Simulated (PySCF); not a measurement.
## Single-point calculation of C2H4Cl4Si

System: C2H4Cl4Si (trichloro(2-chloroethyl)silane), SMILES ClCC[Si](Cl)(Cl)Cl.
Method: TPSS/6-31+G* single-point energy, gas phase (PySCF 2.14.0).

The geometry comes from this level: PBE0-D3(BJ)/def2-SVP.

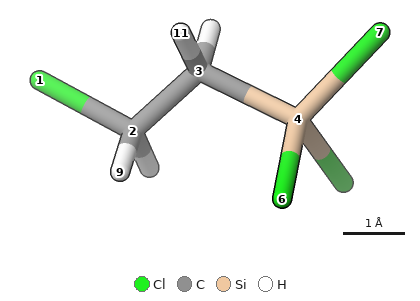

Fig. 1: The input geometry (stick view, seen at a tilt; atoms are numbered from 1 in the order of the input).

### The input
```
{"job": {"xc": "TPSS", "basis": "6-31+G*", "kind": "sp"}, "charge": 0, "multiplicity": 1}
Cl     2.960741    -0.355688     0.243697
C      1.319352     0.347626     0.341367
C      0.281829    -0.583272    -0.248811
Si    -1.455837     0.078457    -0.163745
Cl    -1.632169     1.799433    -1.266661
Cl    -1.954656     0.513124     1.778949
Cl    -2.774112    -1.308022    -0.889326
H      1.349104     1.307207    -0.192307
H      1.119335     0.548383     1.402550
H      0.504222    -0.791936    -1.308408
H      0.287616    -1.552644     0.276731
```

The first line tells a small driver script what to run in PySCF; the rest is the geometry in Å.

Machine: 1 CPU thread, shared host.

Command:
```bash
OMP_NUM_THREADS=1 python <driver script> task.json out
```

### What the program printed
```
coarse grid: 51928 points
cycle   1  E = -2209.0283085368  dE =  6.394e-01  |g| = 4.945e-01  |ddm| = 4.021e+00
cycle   2  E = -2208.9634190521  dE =  6.489e-02  |g| = 6.877e-01  |ddm| = 2.499e+00
cycle   3  E = -2209.0984699759  dE = -1.351e-01  |g| = 9.338e-02  |ddm| = 1.959e+00
cycle   4  E = -2209.1008232549  dE = -2.353e-03  |g| = 2.640e-02  |ddm| = 3.473e-01
cycle   5  E = -2209.1009768629  dE = -1.536e-04  |g| = 1.258e-02  |ddm| = 8.986e-02
cycle   6  E = -2209.1010206048  dE = -4.374e-05  |g| = 1.887e-03  |ddm| = 3.330e-02
cycle   7  E = -2209.1010214244  dE = -8.195e-07  |g| = 8.211e-04  |ddm| = 3.704e-03
final grid: 102816 points
cycle   8  E = -2209.1010763956  dE =  2.294e-07  |g| = 1.358e-03  |ddm| = 7.936e-03
cycle   9  E = -2209.1010754582  dE =  9.374e-07  |g| = 2.314e-03  |ddm| = 5.423e-03
cycle  10  E = -2209.1010768807  dE = -1.422e-06  |g| = 1.203e-04  |ddm| = 3.478e-03
cycle  11  E = -2209.1010768848  dE = -4.072e-09  |g| = 1.699e-05  |ddm| = 3.219e-04
cycle  12  E = -2209.1010768848  dE = -8.095e-11  |g| = 4.017e-06  |ddm| = 5.452e-05
```

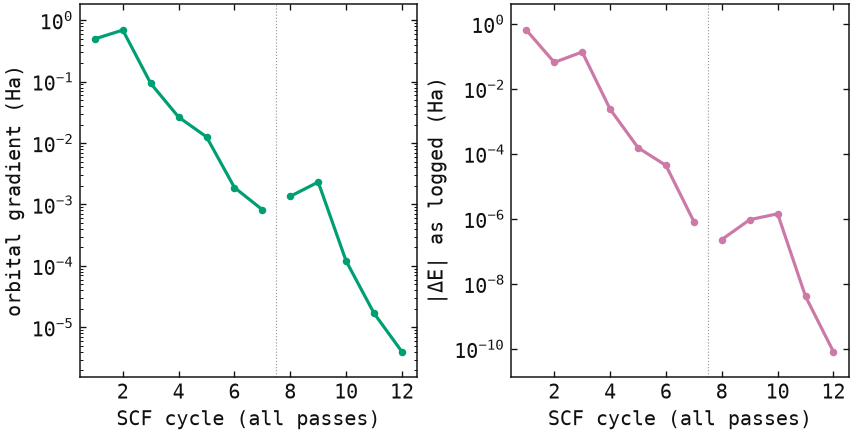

Fig. 2: Convergence of the self-consistent field: orbital gradient and size of the energy change against the SCF cycle. The dotted line marks the change from a coarse to the final integration grid. The first 7 cycles use a coarse grid, the final grid takes over at cycle 8, and the field converges after 12 cycles in all.

```
converged SCF energy = -2209.1010768848
```

### Summary

```json
{"quantity": "outcome", "value": "converged"}
{"quantity": "total energy", "value": "−2209.101077 hartree"}
{"quantity": "HOMO", "value": "−7.45 eV"}
{"quantity": "LUMO", "value": "−1.36 eV"}
{"quantity": "dipole moment", "value": "0.15 D"}
{"quantity": "wall time", "value": "28 s"}
{"quantity": "peak memory", "value": "0.63 GiB"}
```

Hardware: one thread of Intel Xeon at 2.7 GHz. The machine was shared with other jobs.
